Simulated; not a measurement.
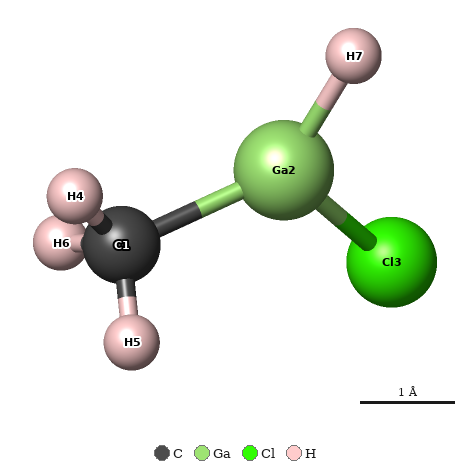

The input geometry (ball-and-stick view, seen at a tilt; atoms are numbered from 1 in the order of the input). Sticks mark near contacts.

Run report: CH₄ClGa (charge +1), geometry relaxation

System: CH₄ClGa, charge +1, multiplicity 2.
Method: HF/3-21G, UHF.

The geometry was optimised with HF/3-21G. Figures and captions count atoms from 1; the log counts them from 0 in places.

Log
```
The last accepted step is kept in runs//last_step.txt (removed where the run ends without a failure and the disk answers)
Functional definition: HF
  name "HF"
  exchange = exact_x
  correlation = 0
596 factors; integrals over basis functions are off by at most 5.5e-4 eV
mean field evaluation 1: about -65597.9927 eV, gradient 2.2e1 eV
mean field evaluation 2: about -65597.9955 eV, gradient 2.2e1 eV
mean field evaluation 4: about -65601.6955 eV, gradient 2.1e0 eV
mean field evaluation 8: about -65601.8321 eV, gradient 4.2e-1 eV
mean field evaluation 16: about -65600.9909 eV, gradient 9.9e0 eV
mean field evaluation 32: about -65602.2005 eV, gradient 3.1e-1 eV
mean field evaluation 64: about -65601.2950 eV, gradient 6.0e-1 eV
mean field evaluation 96: about -65602.0013 eV, gradient 1.4e0 eV
mean field evaluation 128: about -65602.3166 eV, gradient 2.7e-1 eV
mean field evaluation 160: about -65602.2482 eV, gradient 1.1e0 eV
mean field -65602.32370935 eV, -2410.8409294667 hartree, gradient 1.5e-5 eV, S^2 0.754034; 3 other end points of the search recorded, 0 dependent functions left out
the calculation of the forces begins
reference -65602.32370935 eV, -2410.8409294667 hartree; 29, 28 occupied and 24, 25 virtual orbitals, 596 factors
relax step   1: F+E_penalty+E_count = -65602.32370935 eV  Δ(F+E_penalty+E_count) = +0.000e0 eV  max|allowed force component| = 2.886e0 eV/Å  Δτ_max = 0.0000 Å  (257 SCF iters, accepted)
these checks for a lower state are left out or cut short: starts, cluster_reference, orbital_swaps, neighbouring_geometries, increment
596 factors; integrals over basis functions are off by at most 5.6e-4 eV
mean field -65602.76433546 eV, -2410.8571221775 hartree, gradient 1.3e-5 eV, S^2 0.751914; 0 other end points of the search recorded, 0 dependent functions left out
the calculation of the forces begins
reference -65602.76433546 eV, -2410.8571221775 hartree; 29, 28 occupied and 24, 25 virtual orbitals, 596 factors
relax step   2: F+E_penalty+E_count = -65602.76433546 eV  Δ(F+E_penalty+E_count) = -4.406e-1 eV  max|allowed force component| = 1.152e0 eV/Å  Δτ_max = 0.1949 Å  (46 SCF iters, accepted)
these checks for a lower state are left out or cut short: starts, cluster_reference, orbital_swaps, neighbouring_geometries, increment
596 factors; integrals over basis functions are off by at most 5.6e-4 eV
mean field -65602.95515395 eV, -2410.8641346274 hartree, gradient 1.9e-7 eV, S^2 0.751467; 0 other end points of the search recorded, 0 dependent functions left out
the calculation of the forces begins
reference -65602.95515395 eV, -2410.8641346274 hartree; 29, 28 occupied and 24, 25 virtual orbitals, 596 factors
relax step   3: F+E_penalty+E_count = -65602.95515395 eV  Δ(F+E_penalty+E_count) = -1.908e-1 eV  max|allowed force component| = 3.810e-1 eV/Å  Δτ_max = 0.1211 Å  (77 SCF iters, accepted)
these checks for a lower state are left out or cut short: starts, cluster_reference, orbital_swaps, neighbouring_geometries, increment
596 factors; integrals over basis functions are off by at most 5.6e-4 eV
mean field evaluation 192: about -65602.9788 eV, gradient 1.6e-7 eV
mean field -65602.97882970 eV, -2410.8650046954 hartree, gradient 1.6e-7 eV, S^2 0.751374; 0 other end points of the search recorded, 0 dependent functions left out
the calculation of the forces begins
reference -65602.97882970 eV, -2410.8650046954 hartree; 29, 28 occupied and 24, 25 virtual orbitals, 596 factors
relax step   4: F+E_penalty+E_count = -65602.97882970 eV  Δ(F+E_penalty+E_count) = -2.368e-2 eV  max|allowed force component| = 1.477e-1 eV/Å  Δτ_max = 0.0839 Å  (74 SCF iters, accepted)
these checks for a lower state are left out or cut short: starts, cluster_reference, orbital_swaps, neighbouring_geometries, increment
597 factors; integrals over basis functions are off by at most 5.6e-4 eV
mean field -65602.98845438 eV, -2410.8653583958 hartree, gradient 8.1e-6 eV, S^2 0.751331; 0 other end points of the search recorded, 0 dependent functions left out
the calculation of the forces begins
reference -65602.98845438 eV, -2410.8653583958 hartree; 29, 28 occupied and 24, 25 virtual orbitals, 597 factors
relax step   5: F+E_penalty+E_count = -65602.98845438 eV  Δ(F+E_penalty+E_count) = -9.625e-3 eV  max|allowed force component| = 6.573e-2 eV/Å  Δτ_max = 0.0366 Å  (45 SCF iters, accepted)
these checks for a lower state are left out or cut short: starts, cluster_reference, orbital_swaps, neighbouring_geometries, increment
597 factors; integrals over basis functions are off by at most 5.7e-4 eV
mean field -65602.98975969 eV, -2410.8654063649 hartree, gradient 1.8e-7 eV, S^2 0.751260; 0 other end points of the search recorded, 0 dependent functions left out
the calculation of the forces begins
reference -65602.98975969 eV, -2410.8654063649 hartree; 29, 28 occupied and 24, 25 virtual orbitals, 597 factors
relax step   6: F+E_penalty+E_count = -65602.98975969 eV  Δ(F+E_penalty+E_count) = -1.305e-3 eV  max|allowed force component| = 9.292e-2 eV/Å  Δτ_max = 0.0445 Å  (77 SCF iters, accepted)
these checks for a lower state are left out or cut short: starts, cluster_reference, orbital_swaps, neighbouring_geometries, increment
597 factors; integrals over basis functions are off by at most 5.6e-4 eV
mean field -65602.99093964 eV, -2410.8654497273 hartree, gradient 4.4e-6 eV, S^2 0.751285; 0 other end points of the search recorded, 0 dependent functions left out
the calculation of the forces begins
reference -65602.99093964 eV, -2410.8654497273 hartree; 29, 28 occupied and 24, 25 virtual orbitals, 597 factors
relax step   7: F+E_penalty+E_count = -65602.99093964 eV  Δ(F+E_penalty+E_count) = -1.180e-3 eV  max|allowed force component| = 4.749e-3 eV/Å  Δτ_max = 0.0152 Å  (44 SCF iters, accepted)
597 factors; integrals over basis functions are off by at most 5.6e-4 eV
mean field evaluation 224: about -65602.9909 eV, gradient 4.4e-6 eV
mean field evaluation 256: about -65602.9404 eV, gradient 1.1e0 eV
mean field evaluation 288: about -65602.4047 eV, gradient 2.3e-1 eV
mean field evaluation 320: about -65596.6462 eV, gradient 7.6e0 eV
mean field evaluation 352: about -65602.9909 eV, gradient 2.8e-5 eV
```

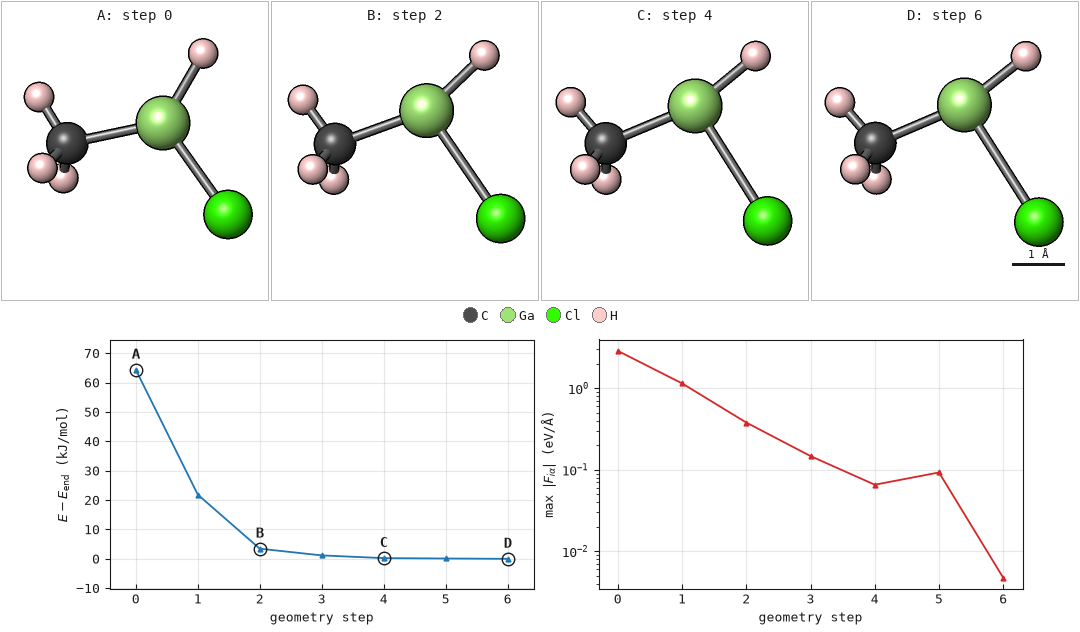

Frames of the relaxation (ball-and-stick view, seen at a tilt) above the curves, on which the letters mark them (the first geometry is step 0 here and step 1 in the log).

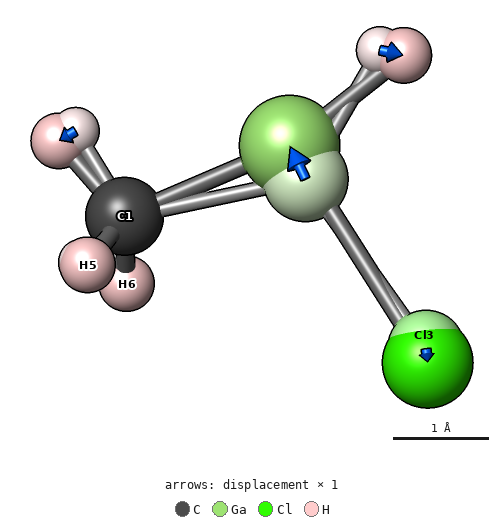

Start (faint) and end (solid) with the displacements as blue arrows, at true length (ball-and-stick view, seen at a tilt). The two geometries are laid on each other by the best rigid fit. After 6 geometry steps the energy has fallen by 64.4 kJ/mol. The largest force component goes from 2.9 to 0.0047 eV/Å. The atom that moves furthest after the best rigid fit is Ga2 (0.40 Å). By element the largest moves are Ga 0.40 Å, H 0.27 Å, Cl 0.15 Å, C 0.04 Å. Among the contacts that change: Ga2–Cl3 2.251 → 2.780 Å, C1–Ga2 1.951 → 1.921 Å, Ga2–H7 1.568 → 1.543 Å. Among the angles that change: C1–Ga2–H7 131.2° → 164.7°, Cl3–Ga2–H7 113.6° → 94.2°, C1–Ga2–Cl3 115.3° → 101.1°. (Atoms are counted from 1 in the order of the input.)

```
mean field -65602.99093964 eV, -2410.8654497273 hartree, gradient 4.4e-6 eV, S^2 0.751285; 4 other end points of the search recorded, 0 dependent functions left out
the calculation of the forces begins
reference -65602.99093964 eV, -2410.8654497273 hartree; 29, 28 occupied and 24, 25 virtual orbitals, 597 factors
Total energy: -65602.99093964 eV, -2410.8654497273 hartree
Atom 0 at    -0.746145     0.630014    -0.220397 Å, force     0.001495    -0.000676     0.000103 eV/Å
Atom 1 at     0.995280    -0.179175    -0.185220 Å, force     0.002524    -0.000370    -0.000584 eV/Å
Atom 2 at     0.552228    -2.332703     1.515934 Å, force    -0.004661    -0.002302     0.003141 eV/Å
Atom 3 at    -0.728355     1.506057    -0.860752 Å, force     0.002441    -0.003554     0.001789 eV/Å
Atom 4 at    -1.060279     0.945789     0.768896 Å, force    -0.003375    -0.000112    -0.001560 eV/Å
Atom 5 at    -1.495972    -0.051707    -0.607837 Å, force    -0.002314     0.002266     0.001765 eV/Å
Atom 6 at     2.483243    -0.518175    -0.410624 Å, force     0.003890     0.004749    -0.004653 eV/Å
Dipole moment:     0.078959     0.339945    -0.271384 e Å
```

Trajectory as extended XYZ (Å, eV, eV/Å), 7 frames, from step=1 to step=7
```
7
Properties=species:S:1:pos:R:3:forces:R:3 step=1 energy=-65602.32371
C    -0.7200    0.6022   -0.2085   -0.4623  -0.5523   0.5478
Ga    0.8852   -0.4727    0.0626    0.5184   2.8859  -2.2571
Cl    0.6347   -2.2457    1.4269   -0.2460  -1.8013   1.3835
H    -0.5297    1.4374   -0.8737    0.3136  -0.1393   0.0015
H    -1.0874    0.9955    0.7345   -0.0318   0.0704  -0.0369
H    -1.5203    0.0042   -0.6339   -0.0330   0.0664  -0.0421
H     2.3376   -0.3208   -0.5078   -0.0589  -0.5299   0.4032
7
Properties=species:S:1:pos:R:3:forces:R:3 step=2 energy=-65602.76433
C    -0.7757    0.5994   -0.1888    0.3819  -0.2201   0.0386
Ga    0.9279   -0.3423   -0.0456    0.3284   1.1518  -0.9388
Cl    0.6491   -2.2299    1.4109   -0.1496  -0.9669   0.7482
H    -0.5520    1.4239   -0.8569   -0.2331   0.1421  -0.0293
H    -1.1355    1.0043    0.7520    0.1057  -0.0414  -0.0333
H    -1.5716    0.0052   -0.6270    0.1168  -0.0146   0.0033
H     2.4578   -0.4605   -0.4445   -0.5502  -0.0509   0.2111
7
Properties=species:S:1:pos:R:3:forces:R:3 step=3 energy=-65602.95515
C    -0.7633    0.6265   -0.2124    0.2227  -0.0193  -0.0565
Ga    0.9542   -0.2662   -0.1091    0.1821   0.3810  -0.3337
Cl    0.6215   -2.3211    1.4857   -0.0449  -0.1736   0.1401
H    -0.6519    1.4899   -0.8732   -0.0673  -0.2060   0.1707
H    -1.0977    0.9795    0.7581    0.0062   0.0037  -0.0504
H    -1.5340   -0.0196   -0.6210    0.0237   0.0443   0.0059
H     2.4714   -0.4889   -0.4281   -0.3225  -0.0300   0.1239
7
Properties=species:S:1:pos:R:3:forces:R:3 step=4 energy=-65602.97883
C    -0.7473    0.6114   -0.2065    0.0454   0.1146  -0.0974
Ga    0.9862   -0.2153   -0.1562   -0.0602   0.1036  -0.0561
Cl    0.5504   -2.2774    1.4766   -0.0195  -0.1477   0.1132
H    -0.6800    1.4809   -0.8577   -0.1062  -0.0513   0.0708
H    -1.0736    0.9492    0.7722    0.0249  -0.0150  -0.0322
H    -1.5098   -0.0496   -0.6067    0.0385   0.0163   0.0111
H     2.4741   -0.4990   -0.4217    0.0772  -0.0205  -0.0096
7
Properties=species:S:1:pos:R:3:forces:R:3 step=5 energy=-65602.98845
C    -0.7438    0.6213   -0.2148   -0.0323   0.0578  -0.0317
Ga    0.9919   -0.1983   -0.1703   -0.0173   0.0657  -0.0422
Cl    0.5491   -2.3038    1.4961   -0.0109  -0.0633   0.0493
H    -0.7133    1.4960   -0.8581    0.0065  -0.0225   0.0143
H    -1.0643    0.9461    0.7695    0.0081  -0.0113   0.0087
H    -1.4998   -0.0509   -0.6068    0.0069  -0.0140   0.0050
H     2.4802   -0.5103   -0.4154    0.0389  -0.0125  -0.0033
7
Properties=species:S:1:pos:R:3:forces:R:3 step=6 energy=-65602.98976
C    -0.7503    0.6312   -0.2199    0.0929  -0.0280  -0.0092
Ga    0.9988   -0.1677   -0.1945   -0.0221  -0.0599   0.0504
Cl    0.5560   -2.3406    1.5202   -0.0045   0.0088  -0.0049
H    -0.7288    1.5050   -0.8601   -0.0393   0.0668  -0.0359
H    -1.0633    0.9480    0.7687    0.0055  -0.0041   0.0172
H    -1.4992   -0.0500   -0.6083   -0.0008  -0.0183  -0.0024
H     2.4869   -0.5259   -0.4061   -0.0318   0.0348  -0.0151
7
Properties=species:S:1:pos:R:3:forces:R:3 step=7 energy=-65602.99094
C    -0.7461    0.6300   -0.2204    0.0015  -0.0007   0.0001
Ga    0.9953   -0.1792   -0.1852    0.0025  -0.0004  -0.0006
Cl    0.5522   -2.3327    1.5159   -0.0047  -0.0023   0.0031
H    -0.7284    1.5061   -0.8608    0.0024  -0.0036   0.0018
H    -1.0603    0.9458    0.7689   -0.0034  -0.0001  -0.0016
H    -1.4960   -0.0517   -0.6078   -0.0023   0.0023   0.0018
H     2.4832   -0.5182   -0.4106    0.0039   0.0047  -0.0047
```

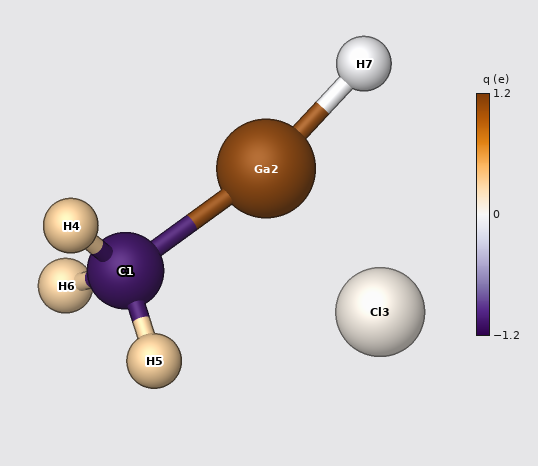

Mulliken charges, as the colour of each atom (ball-and-stick view, seen at a tilt; atoms are numbered from 1 in the order of the input; Mulliken charges depend strongly on the basis). By element: C −1.08, Ga +1.13, Cl +0.07 and H −0.04 to +0.31 e.

The run was set up as follows.

Input file
```yaml
basis:
  gaussian:
    orbitals: 3-21G.json
crystal:
  periodic: [false, false, false]
  atoms:
    - {symbol: C, position_ang: [-0.720040, 0.602173, -0.208504]}
    - {symbol: Ga, position_ang: [0.885231, -0.472720, 0.062566]}
    - {symbol: Cl, position_ang: [0.634664, -2.245669, 1.426889]}
    - {symbol: H, position_ang: [-0.529696, 1.437392, -0.873712]}
    - {symbol: H, position_ang: [-1.087449, 0.995519, 0.734501]}
    - {symbol: H, position_ang: [-1.520282, 0.004188, -0.633932]}
    - {symbol: H, position_ang: [2.337572, -0.320783, -0.507807]}
total_charge: 1
magnetization:
  spin_polarized: true
  initial_magnetization: 1
hamiltonian:
  xc: hf
relax: {}
```

Launch command:
```bash
dft run job.yaml --threads 1 --pin off --max-ram 3480MiB --events-out events.jsonl --progress --plain --runs-dir runs
```

Key numbers

| quantity | value |
| --- | --- |
| outcome | converged |
| total energy | −2410.865450 hartree |
| basis functions | 53 |
| largest force | 0.008 eV/Å |
| ⟨S²⟩ | 0.751 |
| SCF solution under orbital rotations | stable |
| hardware | 1 thread of Arm Neoverse V2, 112 GiB of memory available, shared host |
| wall time | 15 s |
| peak memory | 0.13 GiB |
